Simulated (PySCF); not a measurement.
System: C₃H₅FOS.

The calculation's input:

```
{"job": {"kind": "uv", "xc": "CAM-B3LYP", "basis": "def2-SVPD", "nstates": 5, "ntriplets": 2}, "charge": 0, "multiplicity": 1}
C     -1.806078     0.015825    -0.194947
C     -0.326476    -0.290145    -0.433327
S      0.267189    -0.667099    -1.868485
O      0.352372     0.192291     0.642768
C      1.751991     0.046265     0.546250
F      2.210272     0.539631     1.764890
H     -1.866310     1.080388    -0.244036
H     -2.477706    -0.302065    -1.004344
H     -2.234764    -0.228788     0.802866
H      2.066398    -1.043979     0.414229
H      2.333798     0.548275    -0.289369
```

Run with:

```sh
OMP_NUM_THREADS=1 python probes_run.py task.json out
```

Geometry: GFN2-xTB, normal-mode sample at 600 K.

Computed with CAM-B3LYP/def2-SVPD, SCF density, gas phase in PySCF 2.14.0.

> Predict the electron density and electron localisation function between the atoms.

C–O (1.36 Å): ρ is about 2.3 e/Å³ halfway, with its minimum of 1.9 e/Å³ about 0.5 Å from C; the ELF peaks at about 0.90 between the atoms (a polar covalent bond).
C–F (1.39 Å): ρ at the midpoint is about 2 e/Å³, with its minimum of 1.6 e/Å³ about 0.5 Å from C; the ELF peaks at about 0.85 between the atoms, as expected for a shared but strongly polarised pair.
C–C (1.53 Å): the density is about 1.7 e/Å³ at the midpoint; the ELF peaks at about 0.95 between the atoms (a covalent bond).
C–O (1.41 Å): the density is about 2.1 e/Å³ at the midpoint, with its minimum of 1.8 e/Å³ about 0.5 Å from C; the ELF peaks at about 0.90 between the atoms: a shared but strongly polarised pair.

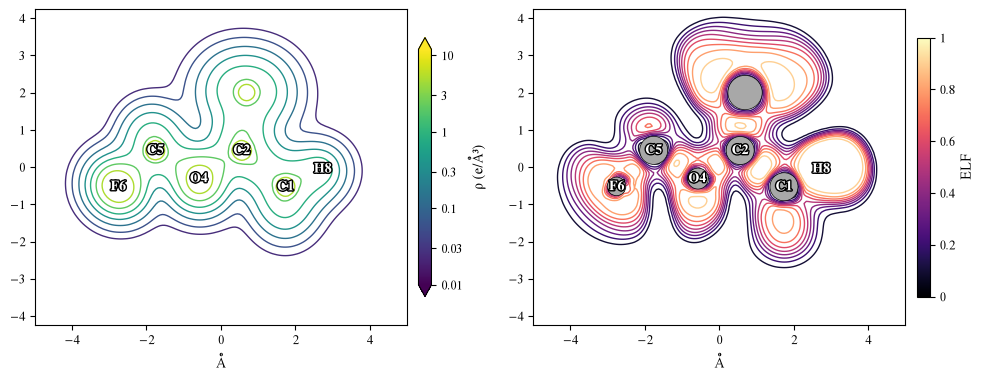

Computed electron density and electron localisation function on the plane of atoms C2, O4 and C5, in this order. Grey discs cover the atomic cores in the ELF map. 

Cost: the TDDFT CAM-B3LYP/def2-SVPD run behind this (11 atoms in its input) took 45 s (wall time) on one thread of Intel Xeon at 2.7 GHz, with a peak memory of 0.76 GiB. The host was shared with other jobs.
